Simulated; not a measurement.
CH$_{4}$ClGeLi

| atom | x (Å) | y (Å) | z (Å) |
| --- | --- | --- | --- |
| C | -1.2292 | 0.5595 | 1.9043 |
| Cl | -3.7995 | -1.3256 | 2.3467 |
| Ge | -3.2340 | 0.9278 | 1.4758 |
| Li | -2.2612 | -1.2889 | 0.8000 |
| H | -0.7218 | -0.3894 | 1.6120 |
| H | -0.6424 | 1.3654 | 1.4308 |
| H | -1.0964 | 0.6344 | 2.9943 |
| H | -3.0523 | 0.1641 | 0.0025 |

Geometry: B3LYP-D3(BJ)/def2-SVP.

The calculation used an electronic-structure code, isolated molecule in a Gaussian basis; Kohn-Sham density functional theory, functional PBE0.

Question: What can the converged electron density and electron localisation function tell about the bonding?

Answer: C–Ge (2.08 Å): ρ at the midpoint is about 0.69 e/Å³; the ELF peaks at about 0.95 in the valence shell of C, 0.8 Å from its nucleus, and is about 0.70 at the midpoint.
C–Li (2.39 Å): the density is about 0.22 e/Å³ at the midpoint; the ELF peaks at about 0.75 in the valence shell of C, 0.7 Å from its nucleus, and is about 0.50 at the midpoint.
C–H (1.12 Å): the density is about 1.8 e/Å³ at the midpoint; the ELF climbs to about 1 towards the hydrogen, as it does in any bond to H; an ordinary covalent bond to hydrogen.

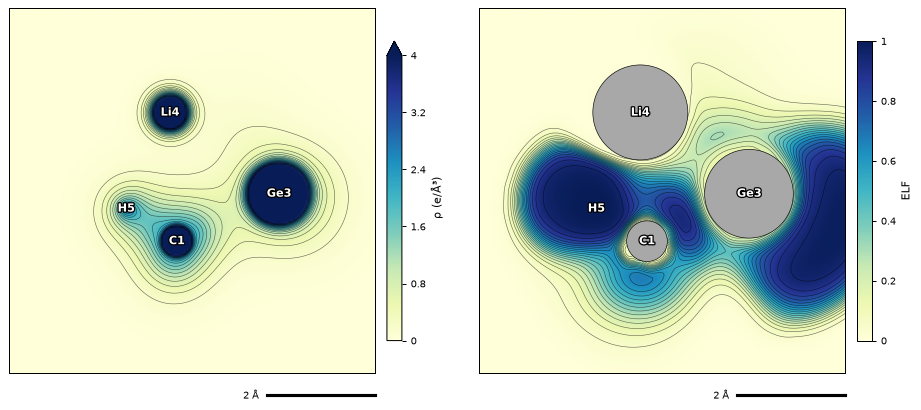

Computed electron density and electron localisation function on the plane of atoms C1, H5 and Li4, in this order. Grey discs cover the atomic cores in the ELF map. 

Cost: the run behind this (8 atoms in its input) took 6.9 s on 2 threads of Intel Xeon at 2.7 GHz. The command was `dft run input.yaml --threads 2 --pin off --max-ram 4350MiB --events-out events.jsonl --progress --plain --runs-dir runs`. The host was shared, and the program was a development build.
